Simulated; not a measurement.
# Relaxing random alloy of the monolayer 2H MoS2-MoSe2 line, x = 0.88 (75 atoms), part 2 of 3

Wanted: the relaxed structure of random alloy of the monolayer 2H MoS2-MoSe2 line, x = 0.88 (75 atoms) and its electronic structure.

Kohn-Sham DFT, PBE, PAW (set soft_2, large core), plane waves.

The cell: 25 Mo, 44 Se and 6 S. The host structure and its lattice constant were typed by rule, without a check against the phase diagram. Only the Γ point is sampled in the main run, in a cell whose shortest periodic width is 14 Å.

So far. Step 3 (Relaxation): The relaxation changed the energy by -20.8 meV/atom, and atoms moved by 0.064 Å r.m.s., 0.19 Å at most.

## Step 4: Structure statistics after relaxation

Bonds before and after, by the cutoffs listed below:

```
 pair  bonds before  bonds after  mean before (Å)  mean after (Å)  spread before (Å)  spread after (Å)
Se-Mo           132          132            2.529           2.542              0.026             0.003
 Mo-S            18           18            2.521           2.412              0.026             0.002
```

Normalised to the volume that the atoms fill. Pair distribution functions g(r), in bins of 0.2 Å:

```
r (Å)  total  Se-Se  Se-Mo  Se-S  Mo-Mo   Mo-S   S-S
 2.40   0.56   0.00   0.00  0.00   0.00  10.50  0.00
 2.60   3.78   0.00   9.65  0.00   0.00   0.00  0.00
 2.80   0.00   0.00   0.00  0.00   0.00   0.00  0.00
 3.00   0.00   0.00   0.00  0.00   0.00   0.00  0.00
 3.20   1.31   1.28   0.00  4.75   3.52   0.00  5.30
 3.40   2.86   5.25   0.00  2.12   7.75   0.00  0.00
 3.60   0.00   0.00   0.00  0.00   0.00   0.00  0.00
 3.80   0.00   0.00   0.00  0.00   0.00   0.00  0.00
 4.00   0.12   0.00   0.00  0.00   0.00   2.27  0.00
 4.20   1.46   0.00   3.55  0.00   0.00   1.41  0.00
 4.40   0.02   0.00   0.00  0.00   0.00   0.00  2.85
 4.60   0.44   0.46   0.00  2.98   0.00   0.00  0.00
 4.80   0.80   2.31   0.00  0.00   0.00   0.00  0.00
 5.00   0.00   0.00   0.00  0.00   0.00   0.00  0.00
 5.20   0.59   0.00   0.91  0.00   0.00   4.46  0.00
 5.40   1.35   0.00   3.46  0.00   0.00   0.00  0.00
 5.60   0.24   0.30   0.00  0.42   0.92   0.00  0.00
 5.80   1.01   1.58   0.00  1.48   2.85   0.00  1.74
 6.00   0.00   0.00   0.00  0.00   0.00   0.00  0.00
 6.20   0.00   0.00   0.00  0.00   0.00   0.00  0.00
 6.40   0.01   0.00   0.00  0.00   0.00   0.00  1.38
 6.60   1.56   2.82   0.00  2.80   2.83   0.00  1.97
 6.80   0.00   0.00   0.00  0.00   0.00   0.00  0.00
 7.00   0.96   0.00   2.10  0.00   0.00   2.49  0.00
 7.20   0.15   0.00   0.36  0.11   0.00   0.00  0.00
 7.40   0.49   1.10   0.00  1.20   0.00   0.00  0.00
 7.60   0.00   0.00   0.00  0.00   0.00   0.00  0.00
 7.80   0.45   0.00   1.01  0.00   0.00   1.02  0.00
```

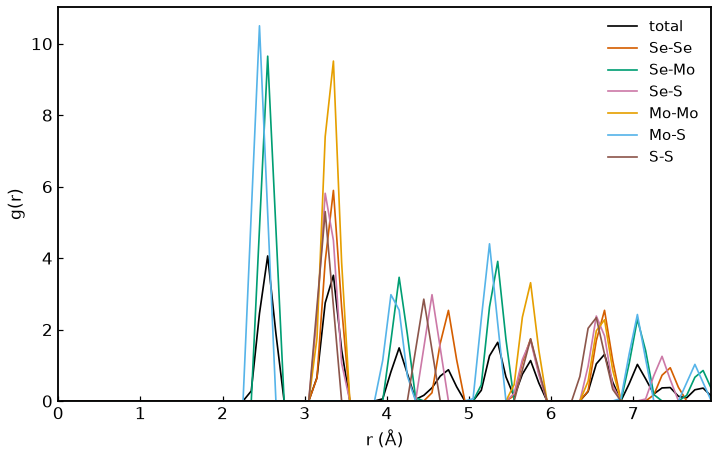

Pair distribution functions, lightly smoothed.

Bonds by pair of elements; cutoffs follow the first minimum of g(r), held within bounds set by covalent radii, and pairs that aren't listed don't count as bonded:

```
pair A-B  cutoff (Å)  bonds  mean length (Å)  spread (Å)  shortest (Å)  B about A  A about B
   Se-Mo        3.21    132             2.54       0.003          2.54          3       5.28
    Mo-S        3.03     18             2.41       0.002          2.41       0.72          3
```

How many atoms have how many bonded neighbours:

```
element  mean   3   6
     Mo     6   0  25
      S     3   6   0
     Se     3  44   0
```

Bond angles, per cent of each kind in bins of 5°:

```
angle (°)  Se-Mo-Se  Mo-Se-Mo  S-Mo-Se  Mo-S-Mo
    75–80       0.7       9.8      0.0      0.0
    80–85      59.2      90.2     61.0     33.3
    85–90       0.0       0.0      0.0     66.7
    90–95       0.0       0.0      0.0      0.0
   95–100       0.0       0.0      0.0      0.0
  100–105       0.0       0.0      0.0      0.0
  105–110       0.0       0.0      0.0      0.0
  110–115       0.0       0.0      0.0      0.0
  115–120       0.0       0.0      0.0      0.0
  120–125       0.0       0.0      0.0      0.0
  125–130       0.0       0.0      0.0      0.0
  130–135       4.5       0.0     17.1      0.0
  135–140      35.6       0.0     22.0      0.0
```

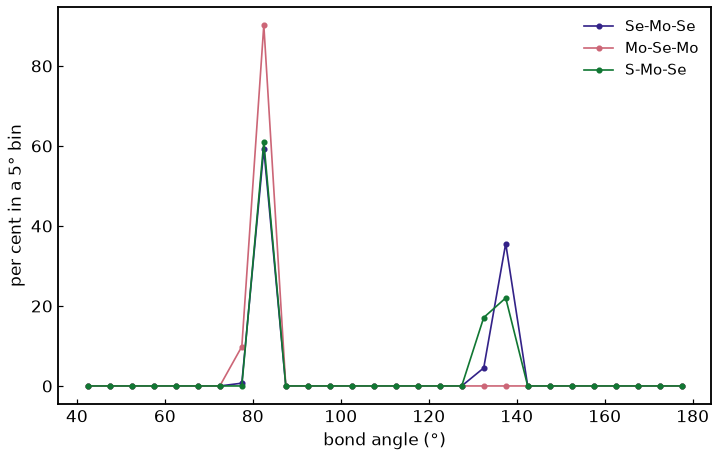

Distributions of the most common bond angles.

Bond angles (no mean is given where the spread exceeds 20°):

```
   angle  count  mean (°)  spread (°)
Se-Mo-Se    289         -           -
Mo-Se-Mo    132      81.2         0.6
 S-Mo-Se     82         -           -
 Mo-S-Mo     18      85.2         0.3
  S-Mo-S      4         -           -
```

Counting bonds as in the table, all Mo atoms have 6, all S atoms have 3 and all Se atoms have 3 bonded neighbours.

## Step 5: Single point at the relaxed geometry

The electronic structure is read at the final geometry, in a run of its own.

input.yaml reads:

```yaml
crystal:
  lattice:
    - [16.5125, 0.0, 0.0]
    - [-8.25625, 14.30024, 0.0]
    - [0.0, 0.0, 18.5]
  atoms:
    - { symbol: Mo, position: [0.00045, 0.00017, 0.50182] }
    - { symbol: Se, position: [0.1354, 0.06697, 0.59145] }
    - { symbol: Se, position: [0.13336, 0.06679, 0.41071] }
    - { symbol: Mo, position: [0.9999, 0.20046, 0.50143] }
    [... 65 atom lines left out ...]
    - { symbol: Mo, position: [0.79923, 0.59767, 0.50078] }
    - { symbol: Se, position: [0.93303, 0.66546, 0.59149] }
    - { symbol: Se, position: [0.93318, 0.66654, 0.41063] }
    - { symbol: Mo, position: [0.8001, 0.79981, 0.50185] }
    - { symbol: Se, position: [0.93382, 0.86654, 0.5923] }
    - { symbol: Se, position: [0.9334, 0.86677, 0.4113] }
kpoints:
  mp_grid: { grid: [1, 1, 1] }
hamiltonian:
  xc: pbe
  pseudopotentials: { kind: paw, core: large }
scf:
  occupations: { method: fermi_dirac, width: 0.025 }
output:
  forces: true
  populations: true
  dos:
    method: { smearing: { sigma: 0.08 } }
    de: 0.05
    projected: { site_lists: { Mo: [Mo], S: [S], Se: [Se] } }
  eigenvalues: true
  write_density: true
  write_potential: true
  volumetric_format: npy
```

Command:

```
> dft run input.yaml --threads 5 --pin off --max-ram 76800MiB --backend cuda --events-out ev --progress --plain --runs-dir out
```

Numbers of over 12 decimals in the logs are rounded to 6 here.

What it wrote:

```text
[...]
GPU FFT provider: cuFFT
GPU libraries: cuBLAS 13.8.2, cuFFT 12.4.0, cuSOLVER 12.3.4
Crystal: 75 atoms, lattice volume = 4368.455 Å³
Basis set: ecut = 420 eV, 85453 PW (Γ), exchange–correlation on 240×240×250 points (8 copies of the dense FFT grid, shifted against one another)
Bands: 400, of which v1, the nominal top of the filled ones, is band 325 counted from 1 (324 counted from 0)
Symmetry: 1 space group operations
[...]
k-points: 1
[...]
GPU buffer pool allocated for 1800000 grid points (all kernels)
[...]
SCF iter   1: F=—  HF=-242834.977269 eV  |F-HF|=—  |Δ(HF+E_count)|=         —  Δρ=4.33e-2  dr2=1.23e2  ethr=3.10e-3  ⟨swp⟩=9.0  Hψ=2147  notcnv=0
[...]
SCF iter  17: F=-242807.265655 eV  HF=-242807.265655 eV  |F-HF|=4.36e-8  |Δ(HF+E_count)|=   1.72e-9  Δρ=8.95e-7  dr2=7.00e-8  ethr=1.54e-11  ⟨swp⟩=27.0  Hψ=5356  notcnv=0
SCF 1 converged in 17 iterations: F = -242807.265655 eV  dr2 = 7.00e-8
[...]
WARN: The output density's exchange-correlation potential varies sharply where the density is thin. Do not read a vacuum level from v_tot or v_xc, or from such a field of the output density. On a cell that repeats whose density bears no net charge and no dipole along the vacuum's axis use v_es (v_loc + v_h of the components); [...]
SCF converged after 17 iterations
Free energy (F): -242807.265655 eV
[...]
Internal energy: -242807.265655 eV  (E = F + TS)
E sigma→0 (E₀):  -242807.265655 eV
Fermi energy:    0.691367 eV
[...]
--- Forces (eV/Å), atoms counted from 1 ---
  atom   1  Mo    -0.00119782    -0.00048364     0.00092639
  atom   2  Se     0.00169564     0.00045824    -0.00258718
  atom   3  Se    -0.00209790    -0.00110635    -0.00293726
  atom   4  Mo     0.00209102     0.00113699    -0.00039848
  atom   5  Se    -0.00068494    -0.00091402    -0.00004911
  atom   6  Se    -0.00174914     0.00079626    -0.00185622
  atom   7  Mo    -0.00305836     0.00145406     0.00391636
  atom   8  S     -0.00199960    -0.00291861     0.00036141
  atom   9  Se     0.00111161     0.00026012     0.00003119
  atom  10  Mo     0.00436202     0.00094586     0.00023689
  atom  11  Se    -0.00232102     0.00078498     0.00180253
  atom  12  Se     0.00111386    -0.00054231     0.00092821
  atom  13  Mo    -0.00198000     0.00148173     0.00119272
  atom  14  Se     0.00019522    -0.00105308     0.00065954
[...]
atom  74  Se     0.00093189     0.00030383    -0.00133765
  atom  75  Se     0.00032957     0.00060356    -0.00168175
  max |Σ_I F_I| component: 3.24e-5 eV/Å
--- Band table (eV) ---
[...]
--- Löwdin populations: 75 sites ---
  site symbol       q [e]
     0     Mo     13.6754
     1     Se      6.0666
     2     Se      6.0674
[...]
74     Se      6.0654
  spilling = 0.007253 (of n_electrons = 650.000000)
```

Wall time 5.8 s (1 × NVIDIA H100 80GB HBM3 with 5 threads of AMD EPYC 7R13 (Zen 3), shared host); peak memory 2 GiB.

That memory is the host's; the program planned up to 7.6 GiB on the GPU.

The program notes that the exchange-correlation potential is rough where the density is thin.

The run gave:

```
free energy                                      : -242807.2657 eV
free energy per atom                             : -3237.4302 eV/atom
SCF cycles                                       : 17
r.m.s. force component                           : 0.00209 eV/Å
longest force                                    : 0.01206 eV/Å
Fermi energy                                     : 0.6914 eV
gap (highest filled to lowest empty level) : 1.849 eV
potential in mid-vacuum, over the Fermi level    : 4.632 eV
potential 4.5 Å over the upper face              : 4.656 eV
potential 4.5 Å under the lower face             : 4.609 eV
spilling of the projection                       : 0.007253
```

Löwdin charges by element (they lack the spilled electrons, 0.063 e an atom on average):

```
element  coordination  atoms  mean charge (e)  spread    least     most
     Mo           all     25            0.328  0.0025    0.324    0.332
      S           all      6          -0.0967  0.0012  -0.0987  -0.0949
     Se           all     44          -0.0658  0.0028  -0.0716  -0.0581
```

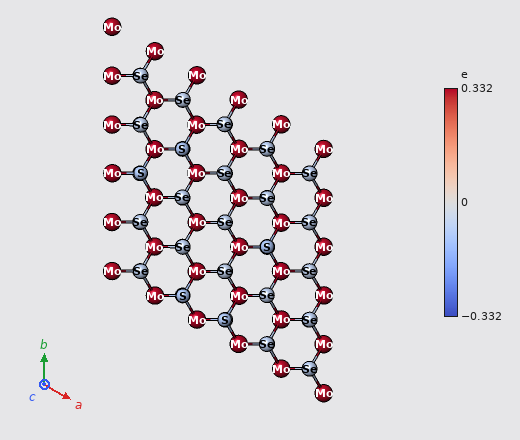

Atoms coloured by Löwdin charge. Bonds to atoms that aren't drawn are left out. Some periodic images of atoms are drawn too.

States in the cell by windows of 1 eV, zero at the Fermi level; the larger projections on atomic orbitals stand beside the total:

```
from (eV)  to (eV)  total  Se p  Mo d  S p
      -10       -7    0.0   0.0   0.0  0.0
       -7       -6   12.7   6.8   3.0  1.4
       -6       -5   61.3  35.2  16.2  5.8
       -5       -4   58.1  30.0  16.6  5.2
       -4       -3   62.7  36.1  19.7  4.5
       -3       -2   70.0  38.4  24.9  4.3
       -2       -1   73.6  34.6  32.1  3.8
       -1        0   11.6   2.6   8.3  0.3
        0        1   14.8   3.8   9.8  0.4
        1        2  100.1  27.6  62.7  3.3
```

Between -26 and -10 eV lie 100 more states.

The stored curve holds about 450 of the 650 electrons; the rest, give or take the few that broadening carries across the Fermi level, lie in deeper levels below its range.

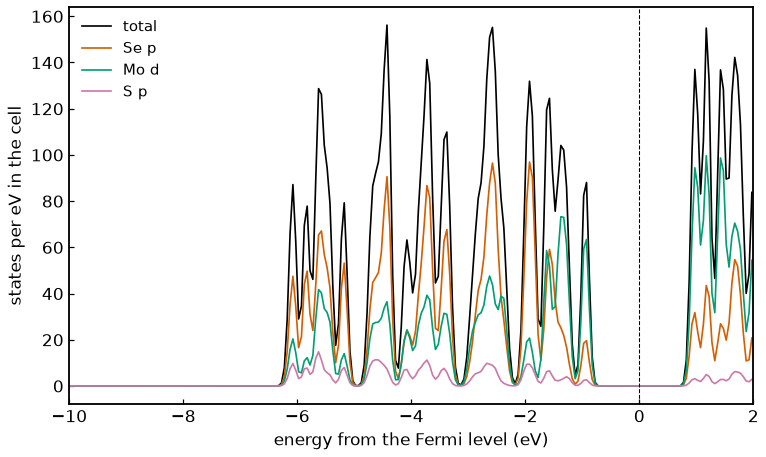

Total and projected density of states, with the broadening of the input.

The levels nearest the highest filled one (over half full), pooled over k-points and spins:

```
level less the highest filled one (eV)  occupation
                                -0.034           2
                               -0.0288           2
                               -0.0223           2
                                -0.016           2
                               -0.0131           2
                                     0           2
                                  1.85           0
                                  1.85           0
                                  1.87           0
                                  1.87           0
                                  1.88           0
                                  1.90           0
```

Planar average of the electrostatic potential energy along the normal, with the Fermi level as zero, after a running mean with a triangular window 4 Å wide at its base:

```
height (Å)  potential energy (eV)
       0.0                   4.63
       0.7                   4.63
       1.5                   4.62
       2.2                   4.61
       3.0                   4.61
       3.7                   4.60
       4.4                   4.54
       5.2                   4.09
       5.9                   1.83
       6.7                  -2.25
       7.4                  -7.11
       8.1                 -10.32
       8.9                 -11.70
       9.5                 -11.76
      10.2                 -10.34
      11.0                  -7.49
      11.7                  -2.78
      12.4                   1.36
      13.2                   3.93
      13.9                   4.58
      14.7                   4.65
      15.4                   4.65
      16.1                   4.65
      16.9                   4.64
      17.6                   4.64
      18.4                   4.63
```

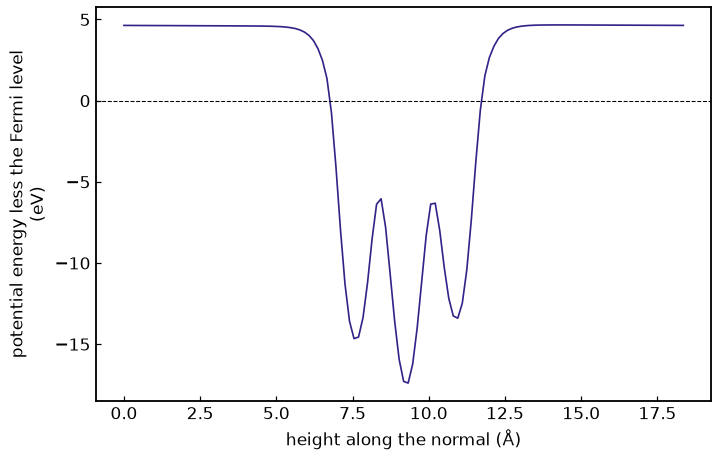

Planar average of the electrostatic potential energy; the dashed line is the Fermi level.

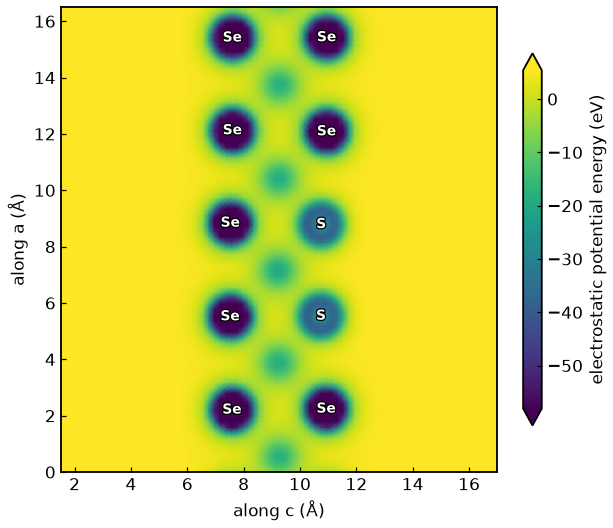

Electrostatic potential energy in the ca plane at fractional y = 0.067, with atoms of Se and S within 0.2 Å of it. With pseudopotentials it is smooth inside the atoms' cores, unlike the true potential. The far vacuum is left out of the map.

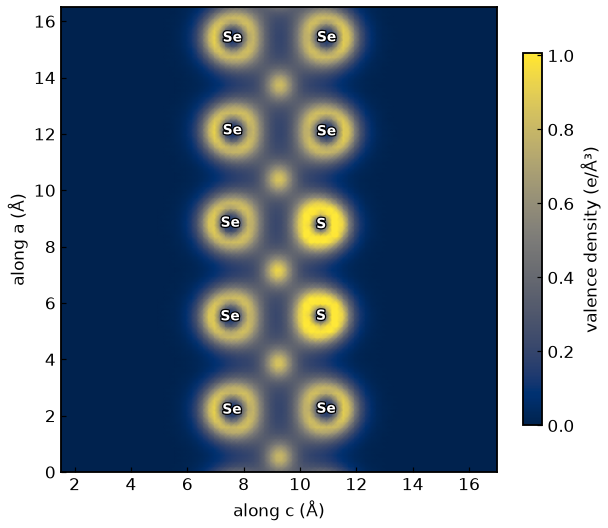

Valence density in the ca plane at fractional y = 0.067, with atoms of Se and S within 0.2 Å of it. It is the smooth field of the valence electrons, not physical close to the nuclei. The far vacuum is left out of the map.

Mean Löwdin charges: Mo +0.33, S -0.10, Se -0.07 e (they miss 0.73 % of the electrons, so they add up to more than the cell's charge). Charges this small depend on the projection, at times even in sign. The largest share in the top eV of filled states is Mo d (54 % of the projected weight), and in the lowest eV of empty states Mo d (65 % of the projected weight). The potential stands 5.58 eV above the highest filled level over the upper face and 5.53 eV under the lower one, a reading of the ionisation potential at this level on the run's k-points, but a rough one: there is no dipole correction, and the values are taken inside the vacuum, not at the faces.

A closer look about S17, picked at random: 14 atoms, nearest first, numbered in the order of the input, with positions taken from that point.

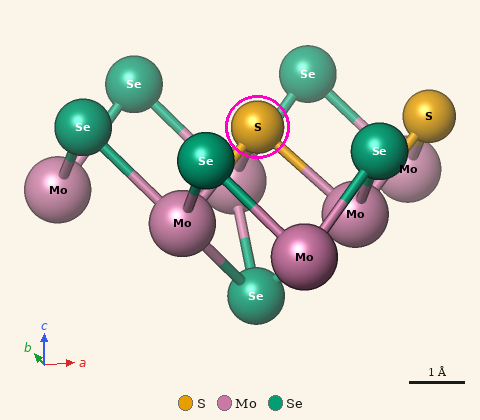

The atoms of the table, within 4.1 Å (arrows a, b, c point along x, y, z); some may hide others; the central atom is ringed.

```
atom      x      y      z  distance (Å)  bonds  Löwdin charge (e)
 S17   0.00   0.00   0.00          0.00      3              -0.10
Mo34  -0.02   1.88  -1.50          2.41      6               0.33
Mo31   1.63  -0.92  -1.52          2.41      6               0.33
Mo16  -1.65  -0.94  -1.50          2.41      6               0.33
Se18  -0.03   0.01  -3.21          3.22      3              -0.07
 S32   3.25   0.00   0.01          3.25      3              -0.09
Se29   1.63  -2.84   0.16          3.28      3              -0.06
Se35   1.63   2.84   0.19          3.28      3              -0.06
Se14  -1.66  -2.85   0.19          3.30      3              -0.06
Se20  -1.66   2.85   0.19          3.30      3              -0.06
 Se2  -3.30   0.00   0.20          3.31      3              -0.07
Mo49   3.29   1.90  -1.48          4.08      6               0.33
Mo28  -0.02  -3.81  -1.50          4.10      6               0.33
Mo19  -3.33   1.91  -1.48          4.11      6               0.33
```

The column of bonds counts only the pairs Se-Mo within 3.21 Å, Mo-S within 3.03 Å; other neighbours, such as metal atoms beside each other in a compound, aren't counted, and periodic images can show an atom twice.

## Step 6: K-mesh 2×2×1

Large cells are often run on few k-points; this run checks whether the reference had enough.

Changes to input.yaml since step 5:

```diff
@@ -8,3 +8,3 @@
 kpoints:
-  mp_grid: { grid: [1, 1, 1] }
+  mp_grid: { grid: [2, 2, 1] }
 hamiltonian:
@@ -22,4 +22 @@
   eigenvalues: true
-  write_density: true
-  write_potential: true
-  volumetric_format: npy
```

What it wrote:

```text
[...]
GPU FFT provider: cuFFT
GPU libraries: cuBLAS 13.8.2, cuFFT 12.4.0, cuSOLVER 12.3.4
Crystal: 75 atoms, lattice volume = 4368.455 Å³
Basis set: ecut = 420 eV, 85453 PW (Γ), exchange–correlation on 240×240×250 points (8 copies of the dense FFT grid, shifted against one another)
Bands: 400, of which v1, the nominal top of the filled ones, is band 325 counted from 1 (324 counted from 0)
Symmetry: 1 space group operations
[...]
k-points: 4
[...]
GPU buffer pool allocated for 1800000 grid points (all kernels)
[...]
SCF iter   1: F=—  HF=-242834.947043 eV  |F-HF|=—  |Δ(HF+E_count)|=         —  Δρ=4.32e-2  dr2=1.23e2  ethr=3.10e-3  ⟨swp⟩=9.8  Hψ=8489  notcnv=0
[...]
SCF iter  16: F=—  HF=-242807.312125 eV  |F-HF|=—  |Δ(HF+E_count)|=   5.60e-8  Δρ=1.63e-6  dr2=2.01e-7  ethr=2.00e-10  ⟨swp⟩=2.0  Hψ=2025  notcnv=0  defer=240
SCF iter  17: F=-242807.312125 eV  HF=-242807.312125 eV  |F-HF|=7.33e-9  |Δ(HF+E_count)|=  2.91e-11  Δρ=7.78e-7  dr2=3.54e-8  ethr=1.54e-11  ⟨swp⟩=17.2  Hψ=8616  notcnv=0
SCF 1 converged in 17 iterations: F = -242807.312125 eV  dr2 = 3.54e-8
[...]
SCF converged after 17 iterations
Free energy (F): -242807.312125 eV
[...]
Internal energy: -242807.312125 eV  (E = F + TS)
E sigma→0 (E₀):  -242807.312125 eV
Fermi energy:    0.686071 eV
[...]
Σ components = -242807.312125   (vs F -242807.312125, Δ=0.00e0)
--- Forces (eV/Å), atoms counted from 1 ---
  atom   1  Mo    -0.00109763    -0.00032314     0.00266111
  atom   2  Se     0.00336130     0.00178322    -0.00607942
  atom   3  Se    -0.00054808     0.00119589     0.00069990
  atom   4  Mo     0.00332791     0.00207297    -0.00190976
[...]
atom  75  Se     0.00072048    -0.00006431     0.00186734
  max |Σ_I F_I| component: 1.77e-5 eV/Å
--- Band table (eV) ---
[...]
--- Löwdin populations: 75 sites ---
  site symbol       q [e]
     0     Mo     13.6750
     1     Se      6.0664
     2     Se      6.0672
[...]
74     Se      6.0652
  spilling = 0.007293 (of n_electrons = 650.000000)
```

Elapsed: 11 s, on 1 × NVIDIA H100 80GB HBM3 with 5 threads; peak memory 4 GiB.

That memory is the host's; the program planned up to 36.9 GiB on the GPU.

Geometry and reference: those of the single point at the relaxed geometry.

Forces differ from those of the single point at the relaxed geometry by 2.1 meV/Å r.m.s.; the energy by -0.62 meV/atom and the gap by -0.19 eV. It took 11 s and 17 cycles; the reference's time can't be set against it, since the two runs asked for unlike analyses.

[end of part 2 of 3]

[Logs are printed without paths, hosts, clocks, repeated set-up lines and the standing remarks that a program may print on its own settings, such as how far it seeks lower states.]

[Hosts, paths, dates, database ids (printed as entryN), source tags and the programs' standing remarks are cut or masked in the printed files.]
